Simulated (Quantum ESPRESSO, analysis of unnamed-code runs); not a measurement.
**AlP (F-43m):Zn_Al-H (0), modes by finite differences (Quantum ESPRESSO)**

Aim: the highest vibrational modes at Zn_Al-H in AlP (F-43m), charge 0, from forces under small displacements. Model: a cell of 64 host atoms with 1 Zn put on a site of the host and 1 H added.

Program: Quantum ESPRESSO 7.5. Level of theory: Quantum ESPRESSO plane-wave DFT, PBE, GBRV 1.5 PBE potentials; relaxation and finite-displacement force constants of a defect supercell. Results are calculated unless marked as measured.

## (1) Starting point

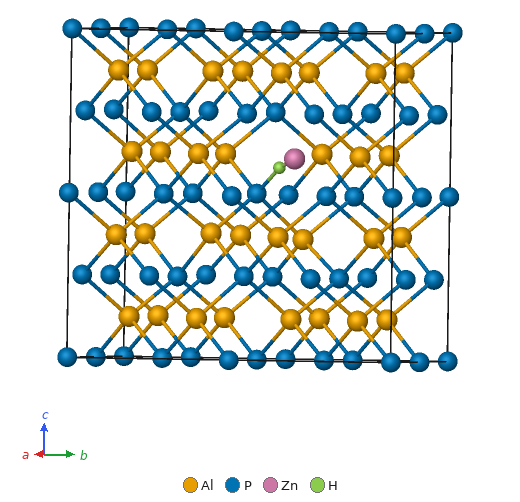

Start, viewed slightly off an axis; aluminium orange, phosphorus blue, zinc pink, hydrogen green. Bonds to atoms that aren't drawn are left out. Some periodic images of atoms are drawn too.

The cell holds 65 atoms: 31 Al, 32 P, 1 Zn and 1 H. Its edges and angles: a = 11.011 Å, b = 11.011 Å, c = 11.011 Å, α = 90.0°, β = 90.0°, γ = 90.0°. It derives from AlP. Nearest the centre at fractional (0.375, 0.375, 0.375): P8 at 0.17 Å, H65 at 1.48 Å, Zn57 at 2.33 Å, Al34 at 2.35 Å, Al19 at 2.44 Å, Al12 at 2.44 Å, P46 at 3.87 Å, P38 at 3.88 Å.

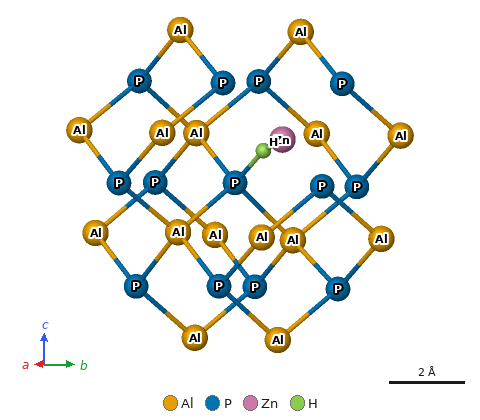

The atoms within 5 Å of the centre.

The host's cell was relaxed beforehand at this level; the supercell's shortest repeat is 11.0 Å, and it is sampled at the zone centre.

## (2) Relaxation

Harmonic modes want a structure without forces; the start is slightly displaced and has no symmetry.

File pw.in:

```
&CONTROL
  calculation = 'relax'
  prefix = 'pwscf'
  outdir = './tmp'
  pseudo_dir = './pseudo'
  tprnfor = .true.
  disk_io = 'low'
  nstep = 90
  forc_conv_thr = 0.00047
  etot_conv_thr = 0.0001
/
&SYSTEM
  ibrav = 0
  nat = 65
  ntyp = 4
  ecutwfc = 45
  ecutrho = 360
  nbnd = 145
  occupations = 'smearing'
  smearing = 'fd'
  degauss = 0.00073499
  nosym = .true.
/
&ELECTRONS
  conv_thr = 6d-08
  electron_maxstep = 100
  mixing_beta = 0.5
/
&IONS
  ion_dynamics = 'bfgs'
/
ATOMIC_SPECIES
Al    26.9815 al_pbe_v1.uspp.F.UPF
P     30.9738 p_pbe_v1.5.uspp.F.UPF
Zn    65.3800 zn_pbe_v1.uspp.F.UPF
H      1.0080 h_pbe_v1.4.uspp.F.UPF
CELL_PARAMETERS angstrom
  11.0114430712    0.0000000000    0.0000000000
   0.0000000000    0.0000000000  -11.0114430712
   0.0000000000   11.0114430712    0.0000000000
ATOMIC_POSITIONS angstrom
Al    -0.0019991516    0.0113885208   -0.0118540556
Al    -0.0182758946    2.7500846048   -2.7781047598
Al     2.7525988043    2.7654661119   -0.0104049168
Al     2.7405567011   -0.0021936785   -2.7547609049
P      1.3732470059    4.1380159711   -1.3735433961
P      1.3771820136    1.3845143065   -4.1301982694
P      4.1226124220    1.3594343951   -1.3782912595
P      4.0237826516    4.1780050900   -4.0109797663
Al    -0.0083914101    5.4962769935   -0.0068122766
Al    -0.0059009780    8.2464419319   -2.7648954282
Al     2.7582908553    8.2486294207   -0.0119079765
Al     2.6888640505    5.4884458315   -2.7014439064
P      1.3417851295    9.6595853656   -1.3869299058
P      1.3830835673    6.8932291779   -4.1495949237
P      4.1219761402    6.8700553958   -1.3816708745
P      4.1257721028    9.6294904065   -4.1181178301
Al     0.0125523872   -0.0019412224   -5.5005565579
Al     0.0162804327    2.7685874856   -8.2539343465
Al     2.6360024524    2.6560292754   -5.3661396033
Al     2.7403085781    0.0124667636   -8.2825973359
P      1.3630125236    4.1105736930   -6.8642963363
P      1.3517068337    1.3689317096   -9.6152072010
P      4.1327223230    1.3785159202   -6.8781023528
P      4.1159430303    4.1394794600   -9.6488729246
Al     0.0092035205    5.5075264593   -5.5110481918
Al     0.0074026084    8.2704222368   -8.2599413543
Al     2.7466680439    8.2494150369   -5.5112180211
Al     2.7772891461    5.5123381498   -8.2813240208
P      1.3806871078    9.6406177675   -6.9002873283
P      1.3586306681    6.9028748843   -9.6509245763
P      4.1165619050    6.8833174626   -6.9043848972
P      4.1484562498    9.6295068433   -9.6598191068
Al     5.4913125442    0.0037417983    0.0095741690
Al     5.5151301341    2.8373062089   -2.7414594570
Al     8.2519932745    2.7496578822    0.0016458711
Al     8.2487718679   -0.0092233503   -2.7692242329
P      6.8962362902    4.1414028042   -1.3533170776
P      6.9023824232    1.4171814447   -4.1227139397
P      9.6166091928    1.4016430845   -1.3826671412
P      9.6211312363    4.1167076573   -4.1469484778
Al     5.5166140938    5.5314111244   -0.0112470415
Al     5.5357141800    8.2647596820   -2.7221662724
Al     8.2366330808    8.2624590130    0.0089514311
Al     8.2719416323    5.5135206699   -2.7543307478
P      6.9026012062    9.6481051633   -1.3879351006
P      6.8555510907    6.8698101626   -4.1376755343
P      9.6383043748    6.8874662911   -1.3834638044
P      9.6240264622    9.6287019084   -4.1298757697
Al     5.5141943141   -0.0088026935   -5.5024556460
Al     5.4935487898    2.7501448821   -8.2781615019
Al     8.2380229481    2.7517651631   -5.5002351247
Al     8.2629316877   -0.0139197191   -8.2503117265
P      6.8840026421    4.1421731508   -6.8857463923
P      6.8778368931    1.3882432267   -9.6293835228
P      9.6275141791    1.3805404101   -6.8711293290
P      9.6281726897    4.1398479719   -9.6142470668
Zn     5.5069149973    5.3711557733   -5.5432742578
Al     5.4710136850    8.2793271160   -8.2562047989
Al     8.2393062975    8.2627888932   -5.5260216922
Al     8.2487491965    5.4832902526   -8.2496523972
P      6.8768126736    9.6534989722   -6.8875157666
P      6.8856749152    6.8860958944   -9.6537986020
P      9.5973070616    6.8947377641   -6.9037297363
P      9.6321780945    9.6397552447   -9.6481334756
H      4.9525297239    5.0619616793   -4.9323141916
K_POINTS gamma
```

On the command line:

```bash
$ OMP_NUM_THREADS=1 mpirun -n 4 pw.x -in pw.in > pw.out
```

Log:

```text
[shortened: banners, details of potentials and solvers, and blank lines are left out]
     gamma-point specific algorithms are used
     bravais-lattice index     =            0
     lattice parameter (alat)  =      20.8086  a.u.
     unit-cell volume          =    9010.0938 (a.u.)^3
     number of atoms/cell      =           65
     number of atomic types    =            4
     number of electrons       =       274.00
     number of Kohn-Sham states=          145
     kinetic-energy cutoff     =      45.0000  Ry
     charge density cutoff     =     360.0000  Ry
     scf convergence threshold =      6.0E-08
     mixing beta               =       0.5000
     number of iterations used =            8  plain     mixing
     energy convergence thresh.=      1.0E-04
     force convergence thresh. =      4.7E-04
     Exchange-correlation=  SLA  PW   PBX  PBC
                           (   1   4   3   4   0   0   0)
     nstep                     =           90
     crystal axes: (cart. coord. in units of alat)
               a(1) = (   1.000000   0.000000   0.000000 )
               a(2) = (   0.000000   0.000000  -1.000000 )
               a(3) = (   0.000000   1.000000   0.000000 )
     PseudoPot. # 1 for Al read from file:
     al_pbe_v1.uspp.F.UPF
     Pseudo is Ultrasoft + core correction, Zval =  3.0
[...]
PseudoPot. # 2 for P  read from file:
     p_pbe_v1.5.uspp.F.UPF
     Pseudo is Ultrasoft + core correction, Zval =  5.0
[...]
PseudoPot. # 3 for Zn read from file:
     zn_pbe_v1.uspp.F.UPF
     Pseudo is Ultrasoft, Zval = 20.0
[...]
PseudoPot. # 4 for H  read from file:
     h_pbe_v1.4.uspp.F.UPF
     Pseudo is Ultrasoft, Zval =  1.0
     atomic species   valence    mass     pseudopotential
     Al                3.00    26.98150     Al( 1.00)
     P                 5.00    30.97380     P ( 1.00)
     Zn               20.00    65.38000     Zn( 1.00)
     H                 1.00     1.00800     H ( 1.00)
     No symmetry found
     site n.     atom                  positions (alat units)
         1        Al     tau(   1) = (  -0.0001816   0.0010342  -0.0010765  )
         2        Al     tau(   2) = (  -0.0016597   0.2497479  -0.2522925  )
         3        Al     tau(   3) = (   0.2499762   0.2511447  -0.0009449  )
         4        Al     tau(   4) = (   0.2488826  -0.0001992  -0.2501726  )
[...]
number of k points=     1  Fermi-Dirac smearing, width (Ry)=  0.0007
                       cart. coord. in units 2pi/alat
        k(    1) = (   0.0000000   0.0000000   0.0000000), wk =   2.0000000
     Dense  grid:   519643 G-vectors     FFT dimensions: ( 125, 125, 125)
     Smooth grid:   183911 G-vectors     FFT dimensions: (  90,  90,  90)
     starting charge     273.9183, renormalised to     274.0000
     Self-consistent Calculation
     iteration #  1     ecut=    45.00 Ry     beta= 0.50
     total energy              =   -1168.43799151 Ry
     estimated scf accuracy    <       3.35733501 Ry
     iteration #  2     ecut=    45.00 Ry     beta= 0.50
     total energy              =   -1168.97342816 Ry
     estimated scf accuracy    <       0.44407056 Ry
     iteration #  3     ecut=    45.00 Ry     beta= 0.50
     total energy              =   -1169.01600285 Ry
     estimated scf accuracy    <       0.16653276 Ry
[...]
c_bands:  2 eigenvalues not converged
[...]
estimated scf accuracy    <       0.00000113 Ry
[... 256 further cycles ...]
     iteration #  6     ecut=    45.00 Ry     beta= 0.50
     total energy              =   -1169.85504480 Ry
     estimated scf accuracy    <          6.0E-09 Ry
     iteration #  7     ecut=    45.00 Ry     beta= 0.50
     total energy              =   -1169.85504481 Ry
     estimated scf accuracy    <          8.8E-10 Ry
     iteration #  8     ecut=    45.00 Ry     beta= 0.50
     End of self-consistent calculation
          k = 0.0000 0.0000 0.0000 ( 22981 PWs)   bands (ev):
  -120.4454 -74.6836 -74.5594 -74.5593  -6.5747  -6.0220  -5.6770  -5.6764
    -5.6620  -5.6615  -5.6411  -5.3615  -5.0310  -5.0295  -5.0181  -5.0171
    -5.0164  -5.0155  -5.0154  -5.0109  -4.9924  -4.9914  -4.9604  -4.9177
    -4.8860  -4.8849  -4.8592  -4.3911  -4.2596  -4.2588  -4.2198  -4.2052
[...]
7.5459
     the Fermi energy is     5.6429 ev
!    total energy              =   -1169.85504481 Ry
     estimated scf accuracy    <          3.5E-10 Ry
     smearing contrib. (-TS)   =       0.00000000 Ry
     internal energy E=F+TS    =   -1169.85504481 Ry
     The total energy is F=E-TS. E is the sum of the following terms:
     one-electron contribution =    -533.46413469 Ry
     hartree contribution      =     382.32888129 Ry
     xc contribution           =    -366.13610540 Ry
     ewald contribution        =    -652.58368600 Ry
     convergence has been achieved in   8 iterations
     Forces acting on atoms (cartesian axes, Ry/au):
     atom    1 type  1   force =    -0.00004600    0.00009464    0.00033857
     atom    2 type  1   force =    -0.00028172    0.00006230    0.00002812
     atom    3 type  1   force =     0.00019391    0.00002943    0.00015953
     atom    4 type  1   force =     0.00027368   -0.00031662    0.00016556
[...]
Total force =     0.002637     Total SCF correction =     0.000044
     Energy error            =      1.7E-05 Ry
     Gradient error          =      5.8E-04 Ry/Bohr
     number of scf cycles    =  33
     number of bfgs steps    =  32
     energy             old  =   -1169.8550274136 Ry
     energy             new  =   -1169.8550448055 Ry
     CASE: energy            _new < energy            _old
     new trust radius        =       0.0139799951 bohr
     new conv_thr            =       0.0000000006 Ry
ATOMIC_POSITIONS (angstrom)
Al              -0.0101828457       -0.0010250135        0.0011826521
Al              -0.0232420743        2.7527698958       -2.7492162570
Al               2.7408178686        2.7521304028        0.0166924108
Al               2.7424781307       -0.0102195416       -2.7509676031
[...]
Self-consistent Calculation
     iteration #  1     ecut=    45.00 Ry     beta= 0.50
     total energy              =   -1169.85505202 Ry
     estimated scf accuracy    <       0.00000747 Ry
     iteration #  2     ecut=    45.00 Ry     beta= 0.50
     total energy              =   -1169.85505255 Ry
     estimated scf accuracy    <       0.00000145 Ry
     iteration #  3     ecut=    45.00 Ry     beta= 0.50
     total energy              =   -1169.85505272 Ry
     estimated scf accuracy    <       0.00000040 Ry
[...]
estimated scf accuracy    <       0.00000004 Ry
     iteration #  5     ecut=    45.00 Ry     beta= 0.50
     total energy              =   -1169.85505285 Ry
     estimated scf accuracy    <       0.00000001 Ry
     iteration #  6     ecut=    45.00 Ry     beta= 0.50
     total energy              =   -1169.85505285 Ry
     estimated scf accuracy    <          1.3E-09 Ry
     iteration #  7     ecut=    45.00 Ry     beta= 0.50
     End of self-consistent calculation
          k = 0.0000 0.0000 0.0000 ( 22981 PWs)   bands (ev):
  -120.4457 -74.6839 -74.5597 -74.5596  -6.5747  -6.0216  -5.6770  -5.6764
    -5.6621  -5.6617  -5.6412  -5.3611  -5.0308  -5.0298  -5.0179  -5.0170
    -5.0165  -5.0157  -5.0153  -5.0108  -4.9924  -4.9917  -4.9607  -4.9173
    -4.8858  -4.8852  -4.8591  -4.3912  -4.2595  -4.2591  -4.2194  -4.2050
[...]
7.5459
     the Fermi energy is     5.6429 ev
!    total energy              =   -1169.85505285 Ry
     estimated scf accuracy    <          3.1E-10 Ry
     smearing contrib. (-TS)   =       0.00000000 Ry
     internal energy E=F+TS    =   -1169.85505285 Ry
     The total energy is F=E-TS. E is the sum of the following terms:
     one-electron contribution =    -533.45411154 Ry
     hartree contribution      =     382.32361596 Ry
     xc contribution           =    -366.13604605 Ry
     ewald contribution        =    -652.58851122 Ry
     convergence has been achieved in   7 iterations
     Forces acting on atoms (cartesian axes, Ry/au):
     atom    1 type  1   force =    -0.00003576   -0.00000912    0.00027350
     atom    2 type  1   force =    -0.00020003    0.00012009   -0.00002065
     atom    3 type  1   force =     0.00014952    0.00004861    0.00010418
     atom    4 type  1   force =     0.00015736   -0.00029840    0.00012705
[...]
Total force =     0.002062     Total SCF correction =     0.000040
     Energy error            =      8.0E-06 Ry
     Gradient error          =      4.3E-04 Ry/Bohr
     bfgs converged in  34 scf cycles and  33 bfgs steps
     (criteria: energy <  1.0E-04 Ry, force <  4.7E-04 Ry/Bohr)
     End of BFGS Geometry Optimization
     Final energy             =   -1169.8550528529 Ry
Begin final coordinates
ATOMIC_POSITIONS (angstrom)
Al              -0.0101828457       -0.0010250135        0.0011826521
Al              -0.0232420743        2.7527698958       -2.7492162570
Al               2.7408178686        2.7521304028        0.0166924108
Al               2.7424781307       -0.0102195416       -2.7509676031
[...]
End final coordinates
   JOB DONE.
```

Wall time 27 min (4 MPI ranks of Arm Neoverse V2, shared host); peak memory 2.9 GiB.

The steps of the relaxation (22 of 34):

```tsv
step	energy less that of the first step (eV)
0	0.0000
2	-10.0406
3	-10.5516
5	-10.8123
6	-10.9095
8	-10.9873
9	-11.0007
11	-11.0121
13	-11.0162
14	-11.0174
16	-11.0191
17	-11.0197
19	-11.0207
20	-11.0211
22	-11.0216
24	-11.0222
25	-11.0225
27	-11.0228
28	-11.0229
30	-11.0233
31	-11.0235
33	-11.0239
```

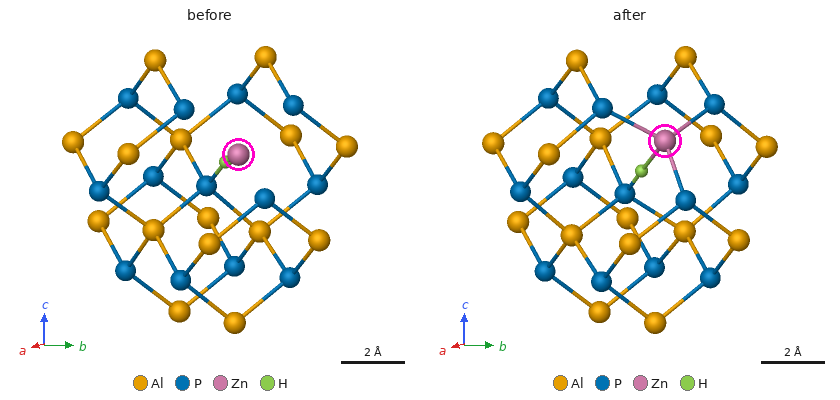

Before and after: the atoms that start within 5 Å of the centre. Zn57, which moves most, is ringed if it is among them.

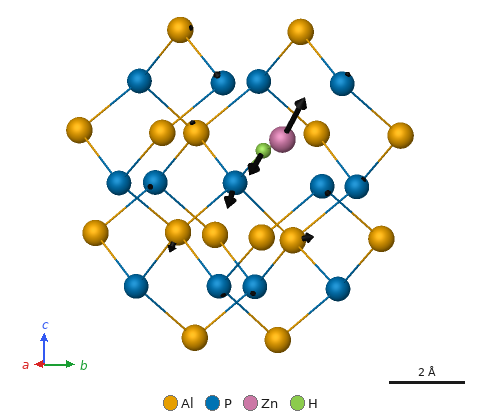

Displacements in the relaxation near the centre, exaggerated; the longest in the cell stands for 0.70 Å.

The atoms that moved most (Å):

```tsv
atom	dx	dy	dz	length
Zn57	0.356	0.504	-0.323	0.696
H65	-0.225	-0.297	0.203	0.424
P8	-0.110	-0.251	0.090	0.289
Al19	0.040	0.031	-0.175	0.183
Al34	0.017	-0.153	0.059	0.164
P46	0.071	0.067	0.039	0.105
P53	0.038	-0.039	-0.041	0.068
P31	-0.024	0.051	-0.026	0.062
```

First to last step the energy falls by 11.024 eV; the largest move, 0.70 Å, is that of Zn57.

## (3) Displaced atoms

Forces at +u and −u give one row of force constants by a central difference; the threshold is tighter, since small differences of forces are read.

3 atoms, the light atom and those nearest to it (P8, Zn57 and H65) are moved by ±0.015 Å along x, y and z, one at a time: 18 runs. The first:

File pw.in:

```
&CONTROL
  calculation = 'scf'
  prefix = 'pwscf'
  outdir = './tmp'
  pseudo_dir = './pseudo'
  tprnfor = .true.
  disk_io = 'low'
/
&SYSTEM
  ibrav = 0
  nat = 65
  ntyp = 4
  ecutwfc = 45
  ecutrho = 360
  nbnd = 145
  occupations = 'smearing'
  smearing = 'fd'
  degauss = 0.00073499
  nosym = .true.
/
&ELECTRONS
  conv_thr = 1d-09
  electron_maxstep = 100
  mixing_beta = 0.5
  startingpot = 'file'
  startingwfc = 'file'
/
ATOMIC_SPECIES
Al    26.9815 al_pbe_v1.uspp.F.UPF
P     30.9738 p_pbe_v1.5.uspp.F.UPF
Zn    65.3800 zn_pbe_v1.uspp.F.UPF
H      1.0080 h_pbe_v1.4.uspp.F.UPF
CELL_PARAMETERS angstrom
  11.0114430712    0.0000000000    0.0000000000
   0.0000000000    0.0000000000  -11.0114430712
   0.0000000000   11.0114430712    0.0000000000
ATOMIC_POSITIONS angstrom
Al    -0.0101828457   -0.0010250135    0.0011826521
Al    -0.0232420743    2.7527698958   -2.7492162570
[... 5 atom lines left out ...]
P      3.9284136324    3.9265958994   -3.9206416799
[... 3 atom lines left out ...]
Al     2.6704573089    5.5391409228   -2.6781043012
[... 6 atom lines left out ...]
Al     2.6762100988    2.6873299107   -5.5415819167
[... 14 atom lines left out ...]
Al     5.5320271788    2.6846853593   -2.6826867145
[... 22 atom lines left out ...]
Zn     5.8624262078    5.8750104618   -5.8666406695
[... 7 atom lines left out ...]
H      4.7270596576    4.7654148577   -4.7293037706
K_POINTS gamma
```

Log:

```text
[shortened: banners, details of potentials and solvers, and blank lines are left out]
[banner, memory and clock lines left out]
     gamma-point specific algorithms are used
     bravais-lattice index     =            0
     lattice parameter (alat)  =      20.8086  a.u.
     unit-cell volume          =    9010.0938 (a.u.)^3
     number of atoms/cell      =           65
     number of atomic types    =            4
     number of electrons       =       274.00
     number of Kohn-Sham states=          145
     kinetic-energy cutoff     =      45.0000  Ry
     charge density cutoff     =     360.0000  Ry
     scf convergence threshold =      1.0E-09
     mixing beta               =       0.5000
     number of iterations used =            8  plain     mixing
     Exchange-correlation=  SLA  PW   PBX  PBC
                           (   1   4   3   4   0   0   0)
     crystal axes: (cart. coord. in units of alat)
               a(1) = (   1.000000   0.000000   0.000000 )
[...]
The initial density is read from file :
     ./tmp/pwscf.save/charge-density
     Self-consistent Calculation
     iteration #  1     ecut=    45.00 Ry     beta= 0.50
     total energy              =   -1169.85304622 Ry
     estimated scf accuracy    <       0.00589202 Ry
     iteration #  2     ecut=    45.00 Ry     beta= 0.50
[...]
total energy              =   -1169.85491804 Ry
     estimated scf accuracy    <          3.4E-09 Ry
     iteration # 10     ecut=    45.00 Ry     beta= 0.50
[...]
k = 0.0000 0.0000 0.0000 ( 22981 PWs)   bands (ev):
  -120.4460 -74.6843 -74.5600 -74.5599  -6.5762  -6.0305  -5.6770  -5.6764
[...]
the Fermi energy is     5.6435 ev
!    total energy              =   -1169.85491804 Ry
     estimated scf accuracy    <          6.6E-10 Ry
[...]
convergence has been achieved in  10 iterations
     Forces acting on atoms (cartesian axes, Ry/au):
     atom    1 type  1   force =    -0.00005729    0.00000478    0.00026001
[...]
Total force =     0.012651     Total SCF correction =     0.000064
```

Wall time 51 s (4 MPI ranks); peak memory 2.5 GiB; 3.4 min of CPU time.

Force on H65 when it is itself moved (eV/Å):

```tsv
move	Fx	Fy	Fz
−x	0.1154	0.1017	-0.1080
+x	-0.0973	-0.0969	0.0851
−y	0.1099	0.1123	-0.1105
+y	-0.0887	-0.1099	0.0871
−z	-0.0862	-0.0964	0.0952
+z	0.1069	0.1012	-0.1155
```

The 18 runs took 18 min together.

## (4) The modes

The force constants among the moved atoms are symmetrised, corrected on the diagonal by the sum over all atoms, weighted by the masses and diagonalised.

Frequencies (cm⁻¹): 113, 195, 196, 239, 289, 291, 439, 440, 2370.

The highest, neighbours within 1.3 cm⁻¹ together:

```tsv
mode (cm⁻¹)	modes	mostly on	share
2370	1	H65	0.97
439	2	H65	0.77
291	1	P8	0.78
289	1	P8	0.77
239	1	P8	0.93
195	2	Zn57	0.99
113	1	Zn57	0.96
```

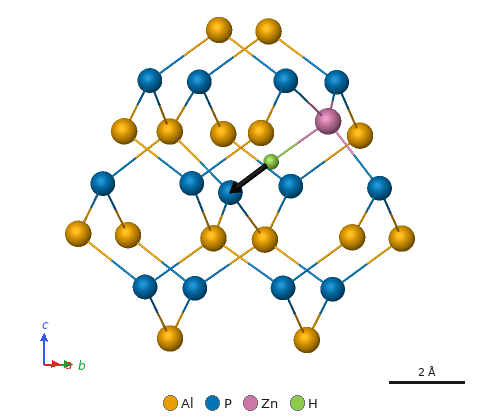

Displacements in the mode at 2370 cm⁻¹; arrows are exaggerated.

With one mass changed (modes that lie mostly on that atom and can be followed):

```tsv
atom	new mass (u)	mode (cm⁻¹)	with the new mass (cm⁻¹)	old over new
H65	2.014	2370	1699	1.395
H65	2.014	440	361	1.218
H65	2.014	439	362	1.214
```

## (5) Summary of results

- atoms displaced: 3
- highest modes: 2370, 439 (2 modes), 291, 289 cm⁻¹
- highest mode lies on: H65, share 0.97

The highest mode lies at 2370 cm⁻¹, with a share of 0.97 on H65. In the relaxed cell the nearest neighbours of H65 are P8 at 1.42 Å, Zn57 at 1.95 Å and Al12 at 3.01 Å. A mass of 2.01 u on H65 moves the 2370 cm⁻¹ mode to 1699 cm⁻¹, a ratio of 1.395 against 1.414 for the atom alone on a fixed wall. The host's spectrum isn't part of this session; modes inside it are discrete here only because the other atoms are held. The runs told in this session's steps took 45 min of wall time together, on 4 MPI ranks. Limits: harmonic modes at zero temperature, one cell at the zone centre, and PBE's own bond lengths, which move frequencies by a few per cent; hydrogen in a bridge or a short hydrogen bond is strongly anharmonic, and modes on the outer displaced atoms depend on the cut.

[Logs are printed without paths, hosts, clocks, repeated set-up lines and the standing remarks that a program may print on its own settings, such as how far it seeks lower states.]

[Hosts, paths, dates, database ids (printed as entryN), source tags and the programs' standing remarks are cut or masked in the printed files.]
